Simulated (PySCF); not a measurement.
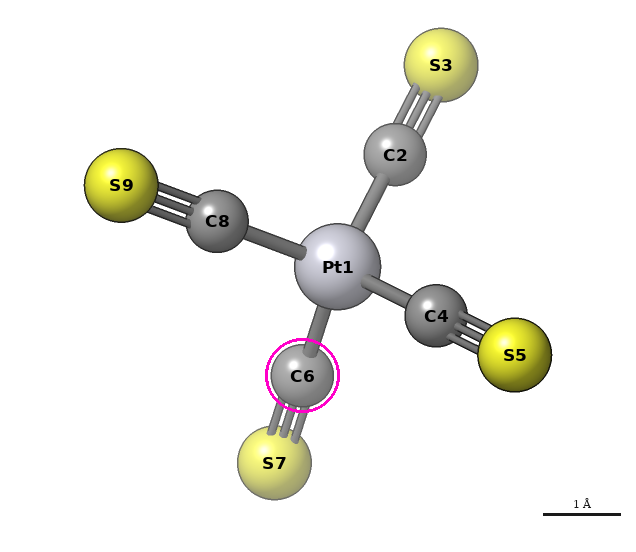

Orthographic view. Atoms fade into the background with distance from the viewer. The species is neutral and a spin singlet. The geometry was computed by an optimisation with PBE0-D3(BJ)/def2-SVP. No frequency run is at hand to confirm it as a minimum.

Name the neighbours of the circled atom.

The circled atom is C6; it is bonded to Pt1, S7.

Of Pt1 and C4, which is nearer the viewer?

C4; the bond to Pt1 points away from the viewer, so it looks shorter than its 1.94 Å.

Which atom is nearest the viewer?

S5, 2.3 Å in front of the mean position.

What is the shortest path along bonds from the circled atom to S3?

C6–Pt1–C2–S3, 3 bonds; through space the two are 4.51 Å apart.

The PBE0-D3(BJ)/def2-SVP geometry optimisation behind this (9 atoms in its input) took 8.3 min (wall time) on one thread of Intel Xeon at 2.5 GHz, with a peak memory of 0.71 GiB. The host was shared, so the time is rough.
